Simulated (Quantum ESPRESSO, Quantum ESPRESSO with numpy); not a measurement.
# LuSb (invented, zincblende type): band edges, effective masses and transport, part 5 of 5

How do electrons and holes move in LuSb (invented, zincblende type)? Find the band edges, their curvature and the transport coefficients against doping.

Quantum ESPRESSO 7.5; DFT PBEsol, scalar-relativistic, plane waves, PseudoDojo stringent norm-conserving pseudopotentials.

So far. Step 6 (Bands along a path): The path shows a direct gap of 1.45 eV (valence top at X, conduction bottom at X). Step 7 (Effective masses): The refined gap is 1.454 eV, within a few meV of the value on the ground-state mesh. Spin–orbit coupling is left out, and with these heavy atoms it can move the edges and change the masses.

**8. Transport from the interpolated bands**

The bands are interpolated by star functions and summed on a fine mesh. With rigid bands and one relaxation time τ, the Seebeck coefficient is free of τ and the conductivities scale with it.

This step: DFT PBEsol, scalar-relativistic, plane waves, PseudoDojo stringent norm-conserving pseudopotentials (Quantum ESPRESSO with numpy post-processing).

This step gave:

| Quantity | Value |
| --- | --- |
| hole density-of-states mass at 300 K | 9.37 m_e, all valleys |
| electron density-of-states mass at 300 K | 2.44 m_e, all valleys; rough where light |
| gap used | 1.454 eV |

Rigid bands, constant relaxation time; rows that the mesh does not resolve are left out; x, y and z agree. Transport, by row, the first 40 of 48 rows:

```csv
T (K),"doping (cm^-3, + holes)",mu - E_VBM (eV),S x (uV/K),sigma/tau x (1/(Ω m s)),kappa_e/tau x (W/(m K s)),S² sigma/tau x (W/(m K² s)),"R_H, B along z (cm³/C)",Lorenz number (1e-8 V²/K²),conductivity mass (m_e),minority/majority carriers,mean S with tau ~ 1/DOS (uV/K)
300,-1.00e21,1.597,-74.4,2.46e19,1.70e14,1.36e11,-0.00546,2.3,1.14,1.10e-27,-41.4
300,-3.00e20,1.511,-138.9,7.51e18,4.68e13,1.45e11,-0.0194,2.08,1.13,1.00e-25,-101.6
300,-1.00e20,1.464,-220.2,2.49e18,1.45e13,1.21e11,-0.0594,1.94,1.13,1.80e-24,-179.6
300,-3.00e19,1.427,-319.2,7.45e17,4.22e12,7.59e10,-0.199,1.89,1.13,2.60e-23,-276.3
300,-1.00e19,1.396,-412.4,2.48e17,1.39e12,4.22e10,-0.6,1.87,1.14,2.50e-22,-368.8
300,-3.00e18,1.364,-515.7,7.44e16,4.16e11,1.98e10,-2,1.86,1.14,2.90e-21,-471.7
300,-1.00e18,1.336,-610.2,2.48e16,1.38e11,9.23e9,-6,1.86,1.14,2.60e-20,-566.1
300,-1.00e17,1.276,-808.6,2.48e15,1.38e10,1.62e9,-60,1.86,1.14,2.60e-18,-764.5
300,1.00e17,0.2296,963.6,1.05e15,4.59e9,9.76e8,117,1.46,2.68,2.60e-18,896.5
300,1.00e18,0.1701,765.2,1.05e16,4.59e10,6.15e9,11.7,1.46,2.68,2.60e-20,698
300,3.00e18,0.1416,670.6,3.15e16,1.38e11,1.42e10,3.91,1.46,2.68,2.90e-21,603.4
300,1.00e19,0.1104,566.9,1.05e17,4.59e11,3.37e10,1.17,1.46,2.68,2.60e-22,499.8
300,3.00e19,0.0818,472.6,3.14e17,1.37e12,7.01e10,0.392,1.46,2.69,2.90e-23,405.4
300,1.00e20,0.05,369.9,1.04e18,4.55e12,1.42e11,0.119,1.46,2.72,2.50e-24,302.8
300,3.00e20,0.0197,278.2,3.02e18,1.34e13,2.34e11,0.0405,1.48,2.8,2.60e-25,211.2
300,1.00e21,-0.0174,183.7,9.20e18,4.23e13,3.10e11,0.0132,1.53,3.06,1.90e-26,117.4
600,-1.00e21,1.579,-135.1,2.41e19,2.98e14,4.40e11,-0.00516,2.06,1.17,1.50e-13,-90.4
600,-3.00e20,1.477,-220.1,7.36e18,8.70e13,3.57e11,-0.0183,1.97,1.15,3.50e-12,-169.9
600,-1.00e20,1.407,-308.9,2.46e18,2.84e13,2.35e11,-0.0558,1.92,1.14,4.10e-11,-257.3
600,-3.00e19,1.341,-410.5,7.39e17,8.44e12,1.25e11,-0.187,1.9,1.14,4.90e-10,-358.4
600,-1.00e19,1.283,-504.6,2.46e17,2.81e12,6.27e10,-0.562,1.9,1.14,4.50e-9,-452.3
600,-3.00e18,1.22,-608.1,7.39e16,8.41e11,2.73e10,-1.87,1.9,1.14,5.10e-8,-555.7
600,-1.00e18,1.163,-702.7,2.46e16,2.80e11,1.22e10,-5.63,1.9,1.14,4.60e-7,-650.3
600,-1.00e17,1.044,-901.1,2.46e15,2.82e10,2.00e9,-56.3,1.9,1.14,4.60e-5,-848.7
600,1.00e17,0.5274,1057,6.37e14,5.87e9,7.13e8,195,1.54,4.42,4.60e-5,1012
600,1.00e18,0.4083,859.5,6.37e15,5.34e10,4.71e9,19.5,1.4,4.42,4.60e-7,817.4
600,3.00e18,0.3515,764.9,1.91e16,1.60e11,1.12e10,6.52,1.39,4.42,5.10e-8,722.7
600,1.00e19,0.2892,661.1,6.37e16,5.33e11,2.78e10,1.96,1.39,4.42,4.60e-9,619.1
600,3.00e19,0.2323,566.6,1.91e17,1.60e12,6.12e10,0.653,1.4,4.43,5.10e-10,524.6
600,1.00e20,0.1697,463.1,6.33e17,5.32e12,1.36e11,0.197,1.4,4.45,4.50e-11,421.6
600,3.00e20,0.1119,369.3,1.88e18,1.59e13,2.56e11,0.0664,1.41,4.51,4.90e-12,329
600,1.00e21,0.0461,268.6,5.99e18,5.24e13,4.32e11,0.0208,1.46,4.7,4.20e-13,232.5
900,-1.00e21,1.55,-176,2.35e19,3.86e14,7.27e11,-0.00482,1.83,1.2,1.10e-8,-135.8
900,-3.00e20,1.425,-270,7.16e18,1.16e14,5.22e11,-0.017,1.8,1.18,1.80e-7,-221.7
900,-1.00e20,1.33,-361.6,2.40e18,3.85e13,3.14e11,-0.0518,1.78,1.17,1.80e-6,-311.2
900,-3.00e19,1.233,-464.2,7.21e17,1.15e13,1.55e11,-0.174,1.78,1.17,2.10e-5,-413.1
900,-1.00e19,1.147,-558.5,2.40e17,3.87e12,7.50e10,-0.522,1.79,1.17,1.90e-4,-507.2
900,-3.00e18,1.053,-661.1,7.23e16,1.27e12,3.16e10,-1.73,1.96,1.17,0.0022,-610.5
900,-1.00e18,0.9691,-747.2,2.46e16,7.47e11,1.37e10,-5.06,3.38,1.17,0.019,-702.7
900,-1.00e17,0.8423,-704.3,5.28e15,1.74e12,2.62e9,-19.2,36.6,-,0.5,-814.5
```

Mean of the diagonal. Seebeck coefficient against p-type doping:

```csv
p-type doping (cm^-3),300 K (μV/K),600 K (μV/K),900 K (μV/K)
1.0e17,964,1057,-354
1.0e18,765,860,747
3.0e18,671,765,797
1.0e19,567,661,712
3.0e19,473,567,619
1.0e20,370,463,515
3.0e20,278,369,421
1.0e21,184,269,319
```

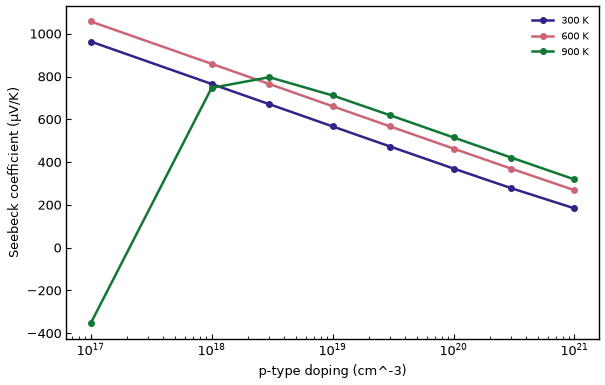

Seebeck coefficient, plotted against p-type doping.

The density of states has structure finer than the step of the table below, so its rows give means over 0.2 eV, whole bins alone (the curve runs from -1.5 to 2.94 eV). Peaks (eV: height): -0.12: 17.5.

Table of density of states by energy, zero at the valence-band maximum; means over each step:

```csv
energy (eV),density of states (states/eV/cell)
-1.4,0.436
-1.2,0.836
-1.0,1.56
-0.8,1.74
-0.6,2.04
-0.4,4.14
-0.2,8.33
0.0,1.99
0.2,0
0.4,0
0.6,0
0.8,0
1.0,0
1.2,0
1.4,0.0678
1.6,0.828
1.8,1.49
2.0,1.35
2.2,1.28
2.4,1.28
2.6,1.58
2.8,2.28
```

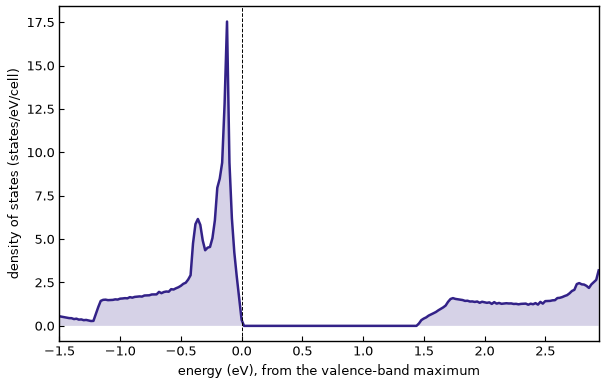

Density of states, plotted against energy.

Settings: bands on 18×18×18 points, 1247 star functions (5 a point), sums on 108×108×108; no shift of the gap.

The thermal density-of-states mass of electrons, 2.4 mₑ, agrees with 2.5 mₑ from the curvature and the valley count.

**9. What came out**

```
gap                                                      : 1.454 eV, direct
valence-band maximum                                     : X
conduction-band minimum                                  : X
electron masses (mₑ)                                     : 1.18, 1.18, 1.28
electron valleys                                         : 3
hole valleys                                             : 3
hole masses along [100], from the top branch down (mₑ)   : 2.13, 2.13
hole masses along [111], from the top branch down (mₑ)   : 4.25, 0.364
Seebeck coefficient at 300 K, n-type 1e19 cm⁻³ (x, y, z) : -412, -412, -412 µV/K
Seebeck coefficient at 300 K, p-type 1e19 cm⁻³ (x, y, z) : 567, 567, 567 µV/K
```

What this shows: LuSb (invented, zincblende type) has a direct gap of 1.45 eV at this level, from X to X, with conductivity masses of 1.2 mₑ (from the curvature) for electrons and 2.7 mₑ (thermal average) for holes. The conduction valley is nearly isotropic. The valence top is 2-fold degenerate, so holes have several branches whose masses depend on direction. At 1e20 cm⁻³ and 300 K the power factor over τ is larger for holes, by a factor of 1.2; equal relaxation times are assumed, which favours heavy bands. At low doping and high temperature, carriers excited across this gap cut the Seebeck coefficient and raise the Lorenz number. Between 1e17 and 1e18 cm⁻³ the Seebeck coefficient of holes falls by 198 µV/K, the (k/e) ln 10 = 198 µV/K a decade of a non-degenerate gas. At 300 K and 1e18 cm⁻³ the holes give a Lorenz number of 1.46e-8 V²/K², against 1.86e-8 for one parabolic band: bands that are flat along one direction or narrow against kT pull it down (1.49e-8 in two dimensions). Semilocal functionals usually give gaps that are too small, and light masses that are too light along with them. Spin–orbit coupling is left out, which can shift and split bands of the heavier elements. The structure was built on a prototype and is not known to exist; its stability against other structures was not tested.

Measured cost of this study's runs, whether or not they are used above (Quantum ESPRESSO's pw.x, PBEsol, LuSb, 2 atoms, cutoff 100 Ry), all on 4 MPI ranks of Arm Neoverse V1, shared host:

| run | k-mesh | dense mesh | runs | wall time |
| --- | --- | --- | --- | --- |
| SCF | 4×4×4 | – | 1 | 19 s |
| cell relaxation | 6×6×6 | – | 1 | 6 min |
| SCF | 6×6×6 | – | 1 | 26 s |
| states at fixed density | 18×18×18 | 18×18×18 | 1 | 2 min |
| bands at fixed density | – | – | 2 | 32 to 60 s each |

Each time is that of one step. Some steps read the files of earlier runs, which need not all be listed here.

[Launcher and loader lines and one remark on files are left out of these logs.]

[Logs are printed without paths, hosts, clocks, repeated set-up lines and the standing remarks that a program may print on its own settings, such as how far it seeks lower states.]

[Hosts, paths, dates, database ids (printed as entryN), source tags and the programs' standing remarks are cut or masked in the printed files.]
